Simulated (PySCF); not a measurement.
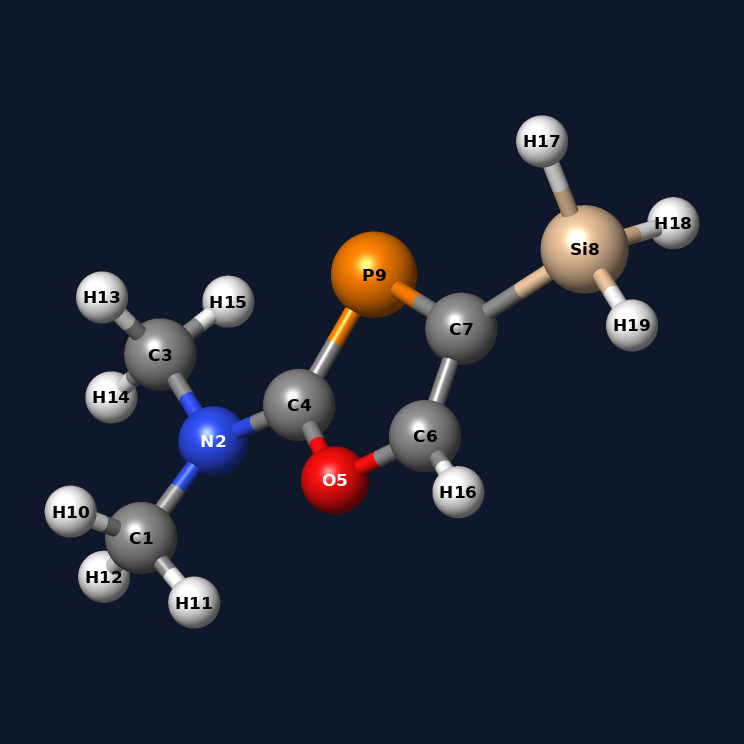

Every bond is drawn as one stick. Computed geometry: GFN2-xTB optimisation. No frequency run is at hand to confirm it as a minimum. Method: PBE0/pcSseg-1 (PySCF 2.14.0).

Question. Which bond between heavy atoms has the highest Mayer bond order?

Answer. C6–C7, 1.67, at a length of 1.350 Å.

Question. Which bond between heavy atoms has the lowest Mayer bond order?

Answer. C7–Si8, 0.86, at 1.875 Å.

List the Mayer bond orders of C1–N2, N2–C3, N2–C4, C4–O5, C4–P9, O5–C6, C6–C7, C7–Si8, C7–P9 (bonds between heavy atoms, one of each equivalent set).

| bond | Mayer order | length (Å) |
| --- | --- | --- |
| C1–N2 | 0.96 | 1.444 |
| N2–C3 | 0.96 | 1.440 |
| N2–C4 | 1.06 | 1.365 |
| C4–O5 | 1.04 | 1.342 |
| C4–P9 | 1.40 | 1.734 |
| O5–C6 | 1.02 | 1.352 |
| C6–C7 | 1.67 | 1.350 |
| C7–Si8 | 0.86 | 1.875 |
| C7–P9 | 1.07 | 1.789 |

The geometry is semi-empirical. Around P, Si such bond lengths and angles can be off by a tenth of an ångström or more and by several degrees, and values that hang on the shape move with them.

Timing: the PBE0/pcSseg-1 NMR shielding run behind this (19 atoms in its input) took 75 s of wall time on one thread of Arm Neoverse N1, with a peak memory of 1 GiB. The host was shared with other jobs, which can slow a run.
